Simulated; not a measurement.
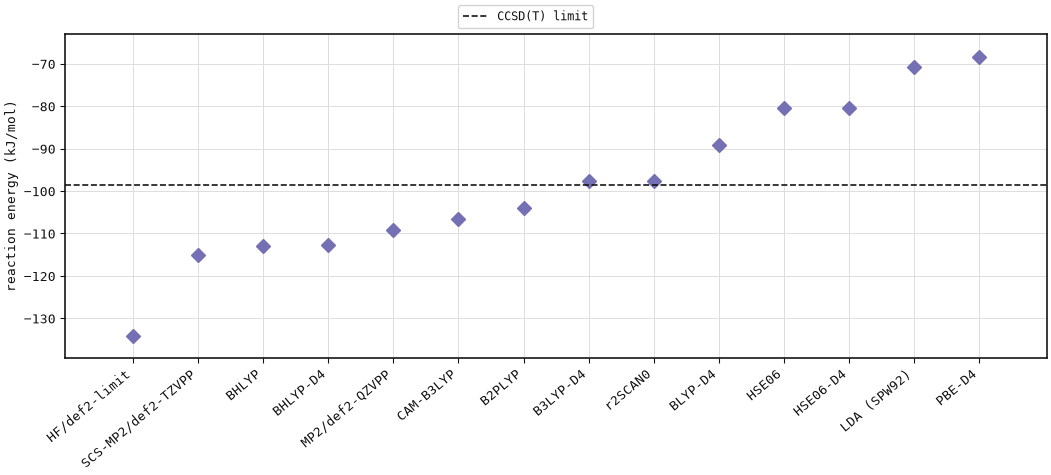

Electronic reaction energy of CH₇AlOSi ([CH3][Al]([OH])[SiH3]) + CdHOBr ([OH][Cd][Br]) → CdSiH₃OBr ([SiH3][O][Cd][Br]) + CH₅AlO ([CH3][AlH][OH]) (SMILES in brackets) at several levels (functionals in def2-TZVPP unless a basis is named), isolated molecules at PBE0-D4 triple-zeta geometries, minima by their frequencies, no zero-point or thermal terms. The line is frozen-core CCSD(T) at the basis limit (MP2 extrapolated from triple and quadruple zeta, plus CCSD(T) less MP2 in a smaller set). B2PLYP holds a correlation term that converges slowly with the basis, so part of the distance to the limit is basis error. No dispersion term is added to BHLYP, CAM-B3LYP, B2PLYP, r2SCAN0 and HSE06. The distance of SCS-MP2/def2-TZVPP and MP2/def2-QZVPP to the limit includes basis error. Core potentials past Kr.

What range do the values span, the line included?

Answer. From −134.1 kJ/mol (HF/def2-limit) to −68.3 kJ/mol (PBE-D4).

What do zero-point energy and temperature add?

Answer. Zero-point change −3.7 kJ/mol; at 298.15 K and 1 bar the CCSD(T) limit plus thermal terms gives an enthalpy of reaction of −104.4 and a free energy of −102.4 kJ/mol (harmonic PBE0-D4 modes, ideal gas).

Known limits of this run: no scalar relativity up to krypton; outer-core shells are correlated without core-valence functions, which makes the correlated values less sure; one conformer of each flexible molecule.
